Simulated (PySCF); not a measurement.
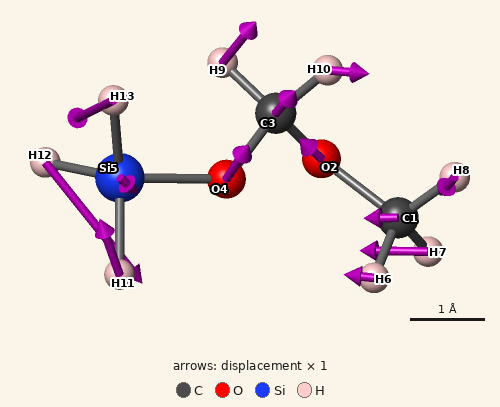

This is a relaxation of C₂H₈O₂Si. The starting structure is drawn; purple arrows show the displacements, at their true length. The two geometries are superimposed by the best rigid fit.

The picture is a ball-and-stick view, seen at a tilt.

The start comes from GFN2-xTB. Its atoms were then displaced at random by about 0.01 Å.

Level of theory: PBE0-D3(BJ)/def2-SVP geometry optimisation, gas phase (PySCF 2.14.0, density-fitted response routines). 

### Atoms of which element are displaced furthest, and by how much?

Hydrogen: up to 2.13 Å, against 0.84 Å for oxygen.

### Describe the change and its energy.

After 22 geometry steps the energy has fallen by 37.3 kJ/mol. The atom that moves furthest after the best rigid fit is H12 (2.13 Å). Largest moves by element: H 2.13 Å, O 0.84 Å, C 0.65 Å, Si 0.40 Å. Near-neighbour distances that change, for instance: O4–Si5 1.584 → 1.678 Å, Si5–H13 1.451 → 1.495 Å, Si5–H12 1.452 → 1.493 Å, Si5–H11 1.457 → 1.488 Å. Among the angles between lasting bonds that change: C3–O4–Si5 131.9° → 121.3°, O4–Si5–H11 98.9° → 105.7°, H11–Si5–H12 114.8° → 109.2°. Among other motions, groups turn about C3–O4 by about 80°, O4–Si5 by about 25°.

Run time: the PBE0-D3(BJ)/def2-SVP geometry optimisation behind this (13 atoms in its input) took 2.4 min (wall time) on one thread of Intel Xeon Platinum 8259CL, with a peak memory of 0.48 GiB. The host was shared, so the time is rough.
